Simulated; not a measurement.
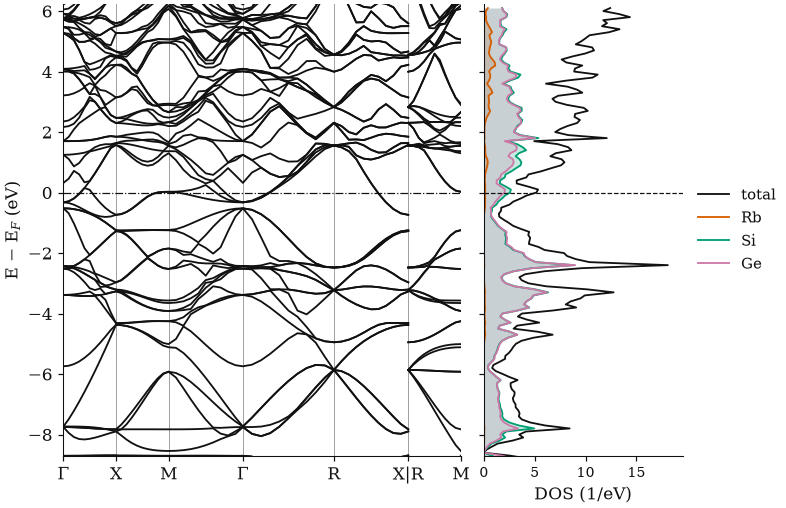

Band structure and density of states. Energies are counted from the Fermi level. The partial curves are projected on Löwdin-orthogonalised atomic shells; they sum to less than the total at higher energies, where shells without a projector contribute.

This input was run:

```
crystal:
  lattice:
    - [6.983135786, 0.0, 0.0]
    - [0.0, 6.983135786, 0.0]
    - [0.0, 0.0, 6.983135786]
  atoms:
    - { symbol: Rb, position: [0.5, 0.5, 0.5] }
    - { symbol: Rb, position: [0.0, 0.0, 0.0] }
    - { symbol: Si, position: [0.5, 0.0, 0.75] }
    - { symbol: Si, position: [0.75, 0.5, 0.0] }
    - { symbol: Si, position: [0.0, 0.75, 0.5] }
    - { symbol: Si, position: [0.5, 0.0, 0.25] }
    - { symbol: Si, position: [0.25, 0.5, 0.0] }
    - { symbol: Si, position: [0.0, 0.25, 0.5] }
    - { symbol: Ge, position: [0.0, 0.5, 0.75] }
    - { symbol: Ge, position: [0.75, 0.0, 0.5] }
    - { symbol: Ge, position: [0.5, 0.75, 0.0] }
    - { symbol: Ge, position: [0.0, 0.5, 0.25] }
    - { symbol: Ge, position: [0.25, 0.0, 0.5] }
    - { symbol: Ge, position: [0.5, 0.25, 0.0] }
basis:
  ecutwfc: 420
kpoints:
  mp_grid: { grid: [6, 6, 6] }
  band_path:
    path:
      - [[0.0, 0.0, 0.0], [0.0, 0.5, 0.0], [0.5, 0.5, 0.0], [0.0, 0.0, 0.0], [0.5, 0.5, 0.5], [0.0, 0.5, 0.0]]
      - [[0.5, 0.5, 0.5], [0.5, 0.5, 0.0]]
    npoints: 10
hamiltonian:
  xc: pbe
scf:
  occupations: { method: gaussian, width: 0.1 }
  n_extra_bands: 35
output:
  forces: true
  stress: true
  eigenvalues: true
  populations: true
  dos: { projected: true, de: 0.02, nscf_kmesh: { grid: [8, 8, 8] } }
  bader: false
  write_density: true
  write_potential: true
  elf: true
  volumetric_format: npy
```

Command:
```bash
dft run input.yaml --threads 1 --pin off --max-ram 2560MiB --backend cpu --events-out ev --progress --plain --runs-dir out
```

Q: Metal, semiconductor or insulator?

A: A metal: 3 bands cross the Fermi level along this path.

Q: What is the density of states at the Fermi level?

A: The density of states at the Fermi level is about 4.5 per eV and cell (mean within 0.25 eV), or 0.32 per atom.

The structure is an invented one, so it need not be a known or stable phase.

The PBE single point behind this (14 atoms in its input) took 3.7 min of wall time on one thread of Arm Neoverse V1, with a peak memory of 1.3 GiB. The host was shared with other jobs. The program was a development build.
